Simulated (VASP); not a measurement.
## linear Cu chain, spacing 2.521 A: a series over U

Aim: follow the moments and the gap of linear Cu chain, spacing 2.521 A as U grows.

Program: VASP 6.6.1. Level of theory: LDA, spin-polarised from a ferromagnetic start; plane waves and PAW (Cu), in the first sound run; inputs show where later runs differ. Results are calculated unless marked as measured.

**1. Set-up**

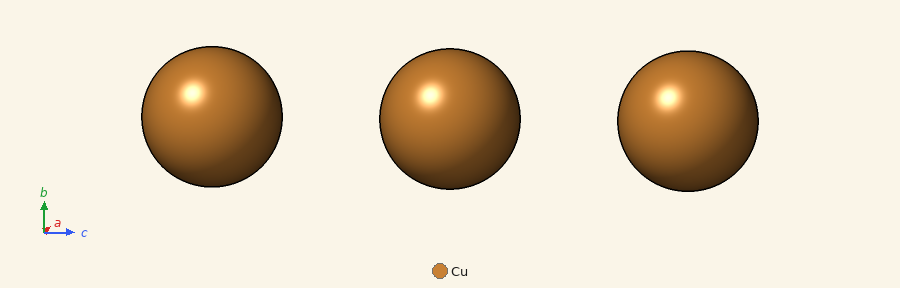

The starting structure, seen from the side, with the c axis across the page (copper orange). Some periodic images of atoms are drawn too.

The cell holds 2 atoms: 2 Cu. Its edges and angles: a = 12.000 Å, b = 12.000 Å, c = 5.042 Å, α = 90.0°, β = 90.0°, γ = 90.0°. It derives from Cu (linear Cu chain, spacing 2.521 A), repeated 1×1×2. model lattice. Vacuum lies along a and b. The structure's axis is c.

Coordinates:

```cif
data_structure
_symmetry_space_group_name_H-M 'P 1'
_symmetry_Int_Tables_number 1
_cell_length_a 12.0000
_cell_length_b 12.0000
_cell_length_c 5.0420
_cell_angle_alpha 90.000
_cell_angle_beta 90.000
_cell_angle_gamma 90.000
_cell_volume 726.05
loop_
_atom_site_label
_atom_site_type_symbol
_atom_site_fract_x
_atom_site_fract_y
_atom_site_fract_z
_atom_site_occupancy
Cu1 Cu 0.50000 0.50000 0.00000 1
Cu2 Cu 0.50000 0.50000 0.50000 1
```

**2. Series over U, start order fm, U 0**

U penalises partly filled orbitals; repeating the run over U shows how far moments and gap depend on it.

The input, INCAR:

```
SYSTEM = Cu
PREC = Normal
ENCUT = 360
EDIFF = 1E-06
NELM = 150
ISMEAR = 1
SIGMA = 0.1
LREAL = .FALSE.
ALGO = Normal
GGA = CA
NBANDS = 20
ISPIN = 2
MAGMOM = 0.6 0.6
LASPH = .TRUE.
LMAXMIX = 4
LORBIT = 11
LWAVE = .FALSE.
LCHARG = .FALSE.
NCORE = 2
AMIX = 0.2
BMIX = 1E-04
AMIX_MAG = 0.8
BMIX_MAG = 1E-04
NEDOS = 1200
```

The input, POSCAR:

```
Cu
1.0
   12.0000000000      0.0000000000      0.0000000000
    0.0000000000     12.0000000000      0.0000000000
    0.0000000000      0.0000000000      5.0420000000
Cu
2
Direct
    0.5000000000      0.5000000000      0.0000000000
    0.5000000000      0.5000000000      0.5000000000
```

The input, KPOINTS:

```
Automatic mesh
0
Gamma
1 1 8
0 0 0
```

PAW data sets: Cu (LDA family, release 64).

The run is started by

```sh
$ mpirun -np 2 vasp_std
```

Then come: series over U, start order AFM, U 0; series over U, start order fm, U 3; series over U, start order AFM, U 3; series over U, start order fm, U 4; series over U, start order AFM, U 4; series over U, start order fm, U 5; series over U, start order AFM, U 5; series over U, start order fm, U 8; series over U, start order AFM, U 8; summary.

What does the calculation give for the U = 0 eV, J = 0 eV, fm start?

For the ferromagnetic start without J, from U = 0 to 8 eV the mean moment goes from 0.09 to 0.00 μB, the cell stays metallic. A jump between neighbouring rows can also mean that the runs ended in different spin or orbital states. U acts inside the PAW spheres, so the same number means something else in a code with other projectors.

```
U = 0 eV, J = 0 eV, fm start : mean size of the moments 0.09 μB
```

Measured cost of this study's runs, whether or not they are used above (VASP, Cu, 2 atoms, k-mesh 1×1×8, cutoff 360 eV), all on 2 MPI ranks of AMD EPYC 7R13 (Zen 3), shared host:

| run | level | runs | wall time |
| --- | --- | --- | --- |
| SCF | LDA, spin-polarised | 1 | 38 s |
| SCF and DOS | LDA, spin-polarised | 1 | 19 s |
| SCF and DOS | LDA+U, spin-polarised | 3 | 14 to 17 s each |
| SCF | LDA+U, spin-polarised | 5 | 14 to 18 s each |

[Lines on the potential files, build, host, timing and source positions are cut from VASP's logs without a mark.]

[Logs are printed without paths, hosts, clocks, repeated set-up lines and the standing remarks that a program may print on its own settings, such as how far it seeks lower states.]

[Hosts, paths, dates, database ids (printed as entryN), source tags and the programs' standing remarks are cut or masked in the printed files.]

[Runs that stopped without an error message from VASP are left out.]

[In band tables of VASP the shares of atoms and orbitals are scaled to a sum of 1 inside the atoms' spheres.]
